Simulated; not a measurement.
## CsN$_{2}$: single-point calculation

System: CsN$_{2}$ (3 atoms in the cell).
Method: DFT PBE, scalar-relativistic, plane waves, PAW, spin-polarised.

The structure was made by swapping elements on the sites of another compound; it need not be a known phase. It belongs to a series of runs on one base structure; here: cadmium chloride type (R-3m, No. 166). Figures and captions count atoms from 1; the log counts them from 0 in places.

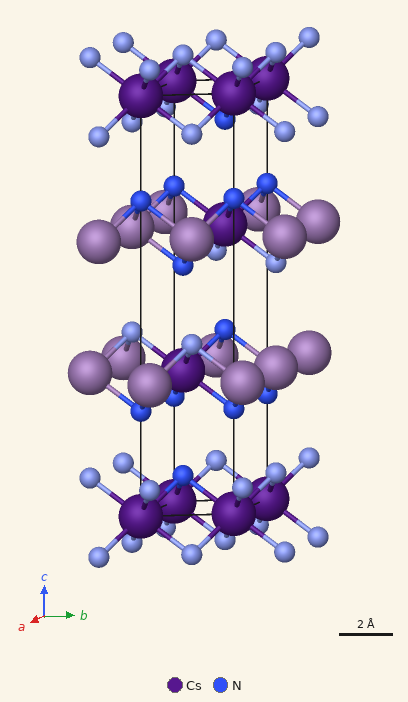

*The structure (ball-and-stick view of the cell 3 times as large as that of the calculation, set on its symmetry axes, seen slightly off an axis; neighbours outside the cell are drawn fainter).*

Near neighbours in the crystal (not all of them lie inside the picture): Cs has 6 N at 2.49 Å; N has 3 Cs at 2.49 Å.

## Input
```yaml
crystal:
  lattice:
    - [1.8058554239, 1.0426111151, 5.4541453412]
    - [-1.8058554239, 1.0426111151, 5.4541453412]
    - [0.0, -2.0852222302, 5.4541453412]
  atoms:
    - { symbol: Cs, position: [0.0, 0.0, 0.0] }
    - { symbol: "N", position: [0.75, 0.75, 0.75], spin: 1.0 }
    - { symbol: "N", position: [0.25, 0.25, 0.25], spin: 1.0 }
basis:
  ecutwfc: 420
kpoints:
  mp_grid: { grid: [6, 6, 6] }
hamiltonian:
  xc: pbe
scf:
  occupations: { method: gaussian, width: 0.1 }
  lower_state_search: "off"
output:
  forces: true
  stress: true
  eigenvalues: true
  populations: true
magnetization:
  spin_polarized: true
```

Run as:
```bash
dft run input.yaml --threads 1 --pin off --max-ram 2560MiB --backend cpu --events-out ev --progress --plain --runs-dir out
```

## What the program printed
```
basis.fft_grid_basis auto: the FFT boxes are laid along the combinations [[1, 0, -1], [0, 1, -1], [0, 0, 1]] of the cell's own vectors, 3.612, 3.612 and 5.839 Å long. The dense box has 25×25×40 points. Along the cell's own vectors, as sized, it would have 40×40×40, 2.56 times as many. Of the 12 symmetry operations that the crystal satisfies within crystal.symmetry.tolerance (time reversal apart; of a slab, those that keep its plane) the dense box along the cell's own vectors carries 12, and the one as laid loses 8 of those. basis.fft_grid_basis: typed keeps the cell's own vectors: state it where this run's energies or levels are differenced outside the engine with another run's, or held beside a run that keeps those vectors.
Engine: dft, x86_64-unknown-linux-gnu
Pseudopotentials: kind: paw
Pseudopotential: Cs, paw, valence charge 9, recommended cutoff 420 eV (normal), Cs.paw
Pseudopotential: N, paw, valence charge 5, recommended cutoff 420 eV (normal), N.paw
Functional definition: PBE
  parameter kappa = 0.804
  parameter beta = 0.06672455060314922
  exchange = pbe_x(kappa = kappa, mu = beta*pi^2/3)
  correlation = pbe_c(beta = beta)
Crystal: 3 atoms, lattice volume = 61.615 Å³
Basis set: ecut = 420 eV, 1183 PW (Γ), FFT grids on a1−a3, a2−a3, a3, exchange–correlation on 50×50×80 points (8 copies of the dense FFT grid, shifted against one another)
Bands: 15, of which v1, the nominal top of the filled ones, is band 10 counted from 1 (9 counted from 0)
Symmetry: 12 space group operations
Space group: R-3m (ITA 166), of the structure as read, at distance tolerance 3.9e-5 Å
Magnetic group: BNS 166.97 (UNI 1327), of the structure as read, at distance tolerance 3.9e-5 Å
k-points: 32 of 216
Non-local potential: Cs, projectors of the file, l = 0: 3, l = 1: 2, l = 2: 2, l = 3: 2
Non-local potential: N, projectors of the file, l = 0: 2, l = 1: 2, l = 2: 1
PAW form: soft (Blöchl's): semilocal exchange-correlation on the pseudo side does not see the compensation charge
PAW one-centre angular grid: Cs, 194 points (default); XC on 64 Gauss nodes
PAW one-centre angular grid: N, 110 points (default); XC on 64 Gauss nodes
Initial density: superposition of atomic densities (chi_scale 0.1, normalization cell, long waves kept (reshape's long-wave potential 0.01 eV rms))
Starting moments: Σ|m| = 2 μB on 2 of 3 sites
Initial wavefunctions: pseudopotential atomic-orbital guess
Functional: x = pbe(κ = 0.804, μ = 0.2195149727645171), c = pbe(β = 0.06672455060314922)
SCF iter   1: F=—  HF=-6428.942525 eV  |F-HF|=—  |Δ(HF+E_count)|=         —  Δρ=2.24e-2 (↑2.24e-2 ↓1.54e-2)  dr2=1.95e0  dr2_m=2.83e-2  M=1.661 μB ∫|m|=1.663 μB  β_m=0.30  ethr=3.10e-3  ⟨swp⟩=6.2  Hψ=6167  notcnv=0
preconditioner: auto → Kerker (q_TF=auto, 2.243 Å⁻¹)  [metal: Δε(μ)=0.034 eV  Ē_g=10.678 eV  σ=0.100 eV  W_gap=0.19  n_scr=14 (ndim 8)  ℏωp=19.5 eV  f_vac=0.000  D(μ)=3.69/eV (n_scr^D=28)]
spin=Collinear: Kerker preconditioning applied to the charge; magnetization (m = ρ↑ − ρ↓) channel mixes plain (no charge-response kernel on spin).
SCF iter   2: F=—  HF=-6428.712896 eV  |F-HF|=—  |Δ(HF+E_count)|=   2.30e-1  Δρ=1.59e-2 (↑1.59e-2 ↓1.06e-2)  dr2=1.07e0  dr2_m=3.13e-2  M=1.522 μB ∫|m|=1.527 μB  β_m=0.30  ethr=3.10e-3  ⟨swp⟩=2.0  Hψ=1690  notcnv=0  defer=28
SCF iter   3: F=—  HF=-6428.511525 eV  |F-HF|=—  |Δ(HF+E_count)|=   2.01e-1  Δρ=1.46e-2 (↑7.46e-3 ↓1.46e-2)  dr2=2.62e-1  dr2_m=5.05e-2  M=1.287 μB ∫|m|=1.299 μB  β_m=0.30  ethr=3.10e-3  ⟨swp⟩=2.2  Hψ=1584  notcnv=0  defer=31
SCF iter   4: F=—  HF=-6428.456461 eV  |F-HF|=—  |Δ(HF+E_count)|=   5.51e-2  Δρ=1.30e-2 (↑1.30e-2 ↓8.98e-3)  dr2=5.81e-2  dr2_m=6.24e-2  M=1.123 μB ∫|m|=1.138 μB  β_m=0.30  ethr=1.38e-3  ⟨swp⟩=2.4  Hψ=2001  notcnv=0  defer=56
SCF iter   5: F=—  HF=-6428.470868 eV  |F-HF|=—  |Δ(HF+E_count)|=   1.44e-2  Δρ=1.10e-2 (↑1.10e-2 ↓1.05e-2)  dr2=1.75e-2  dr2_m=6.14e-2  M=0.987 μB ∫|m|=1.006 μB  β_m=0.30  ethr=3.06e-4  ⟨swp⟩=1.7  Hψ=1184  notcnv=0  defer=56
SCF iter   6: F=—  HF=-6428.502116 eV  |F-HF|=—  |Δ(HF+E_count)|=   3.12e-2  Δρ=9.27e-3 (↑9.27e-3 ↓9.20e-3)  dr2=2.04e-3  dr2_m=4.72e-2  M=0.911 μB ∫|m|=0.929 μB  β_m=0.30  ethr=9.24e-5  ⟨swp⟩=2.5  Hψ=1630  notcnv=0  defer=56
SCF iter   7: F=—  HF=-6428.517956 eV  |F-HF|=—  |Δ(HF+E_count)|=   1.58e-2  Δρ=7.79e-3 (↑7.77e-3 ↓7.79e-3)  dr2=9.53e-4  dr2_m=3.38e-2  M=0.864 μB ∫|m|=0.881 μB  β_m=0.30  ethr=1.07e-5  ⟨swp⟩=2.2  Hψ=1256  notcnv=0  defer=56
SCF iter   8: F=—  HF=-6428.530446 eV  |F-HF|=—  |Δ(HF+E_count)|=   1.25e-2  Δρ=6.41e-3 (↑6.41e-3 ↓6.29e-3)  dr2=7.29e-5  dr2_m=2.28e-2  M=0.834 μB ∫|m|=0.849 μB  β_m=0.30  ethr=5.01e-6  ⟨swp⟩=2.2  Hψ=1772  notcnv=0  defer=49
SCF iter   9: F=—  HF=-6428.537361 eV  |F-HF|=—  |Δ(HF+E_count)|=   6.92e-3  Δρ=5.12e-3 (↑5.09e-3 ↓5.12e-3)  dr2=4.30e-5  dr2_m=1.47e-2  M=0.815 μB ∫|m|=0.828 μB  β_m=0.30  ethr=3.83e-7  ⟨swp⟩=2.6  Hψ=1726  notcnv=0  defer=47
SCF iter  10: F=—  HF=-6428.541771 eV  |F-HF|=—  |Δ(HF+E_count)|=   4.41e-3  Δρ=4.05e-3 (↑4.05e-3 ↓4.05e-3)  dr2=3.37e-6  dr2_m=9.25e-3  M=0.804 μB ∫|m|=0.815 μB  β_m=0.30  ethr=2.26e-7  ⟨swp⟩=3.2  Hψ=1936  notcnv=0  defer=47
Mixer restart at iter 10: flushing history
spin-set hold released at iteration 10 (site moments contracting): the magnetisation degrees of freedom join the quasi-Newton model from the next iteration; the mixer history was flushed
SCF iter  11: F=—  HF=-6428.544426 eV  |F-HF|=—  |Δ(HF+E_count)|=   2.66e-3  Δρ=3.23e-3 (↑3.23e-3 ↓3.22e-3)  dr2=3.19e-6  dr2_m=5.88e-3  M=0.794 μB ∫|m|=0.804 μB  β_m=0.55  ethr=1.78e-8  ⟨swp⟩=3.1  Hψ=2107  notcnv=0  defer=47
SCF iter  12: F=—  HF=-6428.549166 eV  |F-HF|=—  |Δ(HF+E_count)|=   4.74e-3  Δρ=9.38e-4 (↑9.38e-4 ↓8.86e-4)  dr2=1.01e-5  dr2_m=4.65e-4  M=0.743 μB ∫|m|=0.750 μB  β_m=0.82  ethr=1.68e-8  ⟨swp⟩=4.0  Hψ=2655  notcnv=0  defer=48
SCF iter  13: F=—  HF=-6428.549644 eV  |F-HF|=—  |Δ(HF+E_count)|=   4.78e-4  Δρ=2.23e-4 (↑2.23e-4 ↓2.17e-4)  dr2=3.16e-6  dr2_m=2.66e-5  M=0.713 μB ∫|m|=0.718 μB  β_m=0.91  ethr=1.68e-8  ⟨swp⟩=3.3  Hψ=2287  notcnv=0  defer=48
SCF iter  14: F=—  HF=-6428.549677 eV  |F-HF|=—  |Δ(HF+E_count)|=   3.33e-5  Δρ=5.12e-5 (↑5.12e-5 ↓4.01e-5)  dr2=5.48e-7  dr2_m=1.09e-6  M=0.699 μB ∫|m|=0.705 μB  β_m=0.96  ethr=1.66e-8  ⟨swp⟩=3.1  Hψ=1898  notcnv=0  defer=48
SCF iter  15: F=—  HF=-6428.549679 eV  |F-HF|=—  |Δ(HF+E_count)|=   1.59e-6  Δρ=2.77e-5 (↑1.90e-5 ↓2.77e-5)  dr2=3.07e-7  dr2_m=2.83e-7  M=0.701 μB ∫|m|=0.706 μB  β_m=0.98  ethr=2.89e-9  ⟨swp⟩=2.0  Hψ=1494  notcnv=0  defer=48
SCF iter  16: F=—  HF=-6428.549679 eV  |F-HF|=—  |Δ(HF+E_count)|=   5.33e-7  Δρ=2.00e-5 (↑2.00e-5 ↓1.36e-5)  dr2=1.05e-7  dr2_m=1.44e-7  M=0.700 μB ∫|m|=0.706 μB  β_m=0.99  ethr=1.62e-9  ⟨swp⟩=2.0  Hψ=1476  notcnv=0  defer=48
iter 17 did not close the SCF: its close was put off for a magnetic moment that had not settled (scf_convergence_deferred on its scf_iter line)
SCF iter  17: F=-6428.549680 eV  HF=-6428.549680 eV  |F-HF|=7.93e-9  |Δ(HF+E_count)|=   3.66e-7  Δρ=5.64e-6 (↑5.64e-6 ↓5.38e-6)  dr2=5.68e-9  dr2_m=1.52e-8  M=0.700 μB ∫|m|=0.705 μB  β_m=0.99  ethr=5.26e-10  ⟨swp⟩=8.8  Hψ=5074  notcnv=0
iter 18 did not close the SCF: its close was put off for a magnetic moment that had not settled (scf_convergence_deferred on its scf_iter line)
SCF iter  18: F=-6428.549680 eV  HF=-6428.549680 eV  |F-HF|=3.87e-9  |Δ(HF+E_count)|=   2.66e-8  Δρ=3.63e-6 (↑3.36e-6 ↓3.63e-6)  dr2=2.17e-9  dr2_m=6.54e-9  M=0.700 μB ∫|m|=0.705 μB  β_m=1.00  ethr=2.99e-11  ⟨swp⟩=2.0  Hψ=3060  notcnv=0
SCF iter  19: F=-6428.549680 eV  HF=-6428.549680 eV  |F-HF|=1.46e-11  |Δ(HF+E_count)|=   1.28e-8  Δρ=5.89e-7 (↑5.37e-7 ↓5.89e-7)  dr2=9.25e-10  dr2_m=1.37e-10  M=0.699 μB ∫|m|=0.705 μB  ethr=1.14e-11  ⟨swp⟩=1.5  Hψ=3198  notcnv=0
SCF 1 converged in 19 iterations: F = -6428.549680 eV  dr2 = 9.25e-10
  greatest PAW one-centre occupation: 0.943 electrons in one spin orbital (limit 2), on the Cs atom at site 0 (counted from 0), in its partial waves of l = 0
```

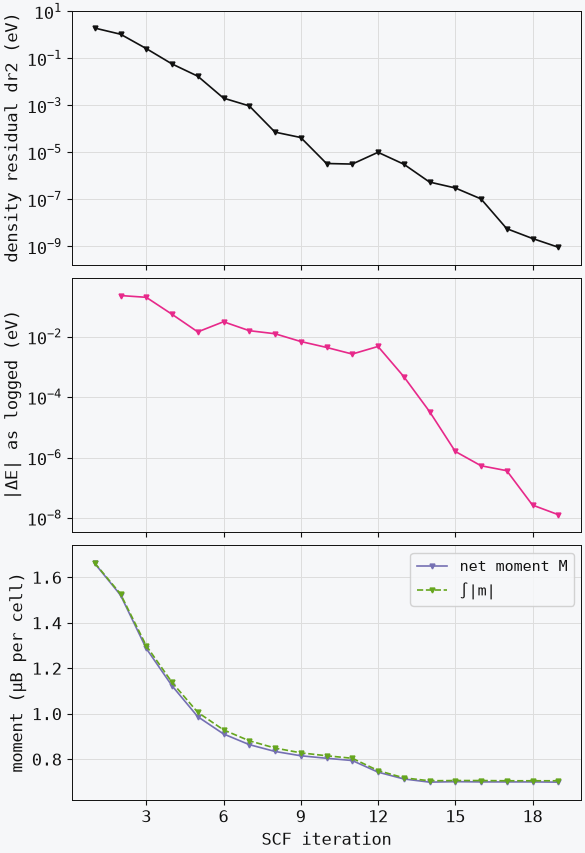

*Convergence of the self-consistent field: density residual dr2, size of the energy change and magnetic moment against the SCF iteration.*

The residual comes down, with one marked jump up, by a factor of about 3, at step 12. The net moment goes from 1.7 to 0.7 μB per cell.

```
SCF converged after 19 iterations
Magnetization: 0.6994 μB (9.8497 up, 9.1503 down)
Absolute magnetization: 0.7043 μB (∫|ρ↑−ρ↓|, with the PAW one-centre terms)
Spin contamination: 0.0031 ħ² per cell (⟨S²⟩ above its minimum at these occupations)
Per-site moments (μB) at R_I (Å): [(0.03952942552501191, 1.0277280906944046), (0.2924253489089624, 1.0277280906944048), (0.2924253489089624, 1.0277280906944046)]
Free energy (F): -6428.549680 eV
Harris-Foulkes:  -6428.549680 eV  (|F-HF|=1.46e-11)
Internal energy: -6428.534574 eV  (E = F + TS)
E sigma→0 (E₀):  -6428.542127 eV
Entropy (-TS):   -0.015106 eV (-5.035 meV/atom)
Fermi energy:    4.801717 eV
--- Per-component energies (eV) ---
  E_band       = -54.258912
  E_kinetic    = 388.110563
  E_local      = -710.587096  (includes V_loc(G=0)·N_el)
  E_nonlocal   = 126.698778
  E_hartree    = 235.169119
  E_xc         = -289.571195
  E_vxc        = -272.938318  (∫ρ·V_xc dr)
  E_paw        = -5318.721544  (= ΣΔE_a)
  E_vpaw       = -55.880714  (= ΣTr[D̂ρ^β])
  E_aug_tail   = 0.000158  (compensation charges beyond the density's cutoff)
  E_ewald      = -859.633359
  E_smearing   = -0.015106  (= −TS)
  E_closure    = 0.000000  (closes the sum)
  Σ components = -6428.549680   (vs F -6428.549680, Δ=0.00e0)
--- Forces (eV/Å), atoms counted from 1 ---
  atom   1  Cs    -0.00000000     0.00000000    -0.00000000
  atom   2  N      0.00000000    -0.00000000    -0.13386194
  atom   3  N     -0.00000000     0.00000000     0.13386194
  max |Σ_I F_I| component: 4.90e-30 eV/Å
--- Stress (GPa, compression-positive) ---
        3.523920       0.000000       0.000000
        0.000000       3.523920      -0.000000
        0.000000      -0.000000      -3.169445
  P = ⅓ Tr σ = 1.2928 GPa (12.928 kbar)
--- Band table (eV; the first three rows and the last of 64) ---
  k-point 0 ↑: bands = ["-16.7930", "-8.7328", "-7.1056", "-1.9419", "-1.9419", "-0.9233", "2.6244", "3.1487", "3.1487", "4.4270", "4.7119", "4.7119", "11.7459", "12.7146", "12.7421"]
  k-point 1 ↑: bands = ["-16.6082", "-8.5880", "-7.5438", "-2.3812", "-2.2378", "-1.4252", "2.9525", "3.2732", "3.7588", "4.3508", "4.6663", "4.8618", "11.5828", "12.4969", "12.8885"]
  k-point 2 ↑: bands = ["-16.1860", "-8.6832", "-8.0535", "-3.2381", "-2.7321", "-1.8320", "3.0327", "3.2762", "3.5381", "4.6316", "5.2895", "5.5213", "10.7059", "13.2326", "13.6552"]
  k-point 31 ↓: bands = ["-16.7206", "-8.5546", "-6.4197", "-1.8952", "-1.8952", "-0.7444", "3.5885", "3.5885", "3.7069", "4.1168", "5.0169", "5.0169", "12.3153", "12.9297", "12.9297"]
--- Löwdin populations: 3 sites ---
  site symbol       q [e]    m [muB]
     0     Cs      7.4510     0.0434
     1      N      5.6400     0.3298
     2      N      5.6400     0.3298
  spilling = 0.014152 (of n_electrons = 19.000000)
```

## File populations.tsv
```
# site	symbol	l	j	q_up	q_dn
# orbitals = lowdin
# n_electrons = 19.000000
# spilling = 0.014152
0	Cs	0_5S	-	0.929519	0.927937
0	Cs	0_6S	-	0.179891	0.183031
0	Cs	1_5P	-	2.637826	2.592827
1	N	0_2S	-	0.960290	0.957722
1	N	1_2P	-	2.024623	1.697404
2	N	0_2S	-	0.960290	0.957722
2	N	1_2P	-	2.024623	1.697404
```

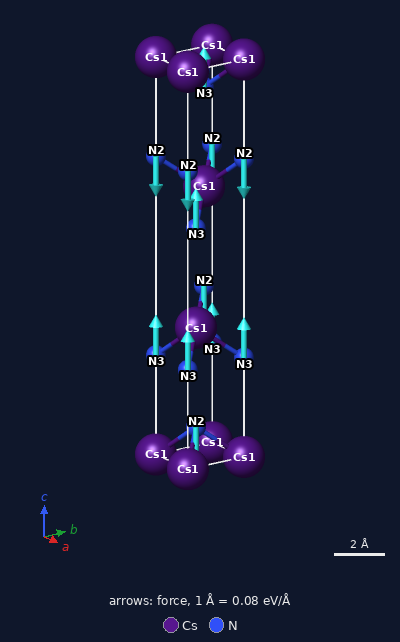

*Forces on the atoms as teal arrows (ball-and-stick view of the cell 3 times as large as that of the calculation, set on its symmetry axes, seen slightly off an axis; atoms are numbered from 1 in the order of the input).*

The largest act on N2, N3 (0.13 eV/Å). The geometry is not a stationary point of this energy.

## Results in brief

```csv
quantity,value
outcome,converged
space group (tolerance 0.01 Å),R-3m (166)
electrons treated,19
free energy,−6428.5497 eV
Fermi energy,4.802 eV
gap on the k-point mesh,none (metallic)
net moment of the cell,0.70 μB
integrated absolute moment,0.70 μB
pressure,1.29 GPa
largest force (length of the vector),0.134 eV/Å
hardware,"1 thread of Intel Xeon @ 2.90GHz (Ice Lake), 192 GiB of memory available, shared host"
wall time,6.3 s
peak memory,0.4 GiB
```
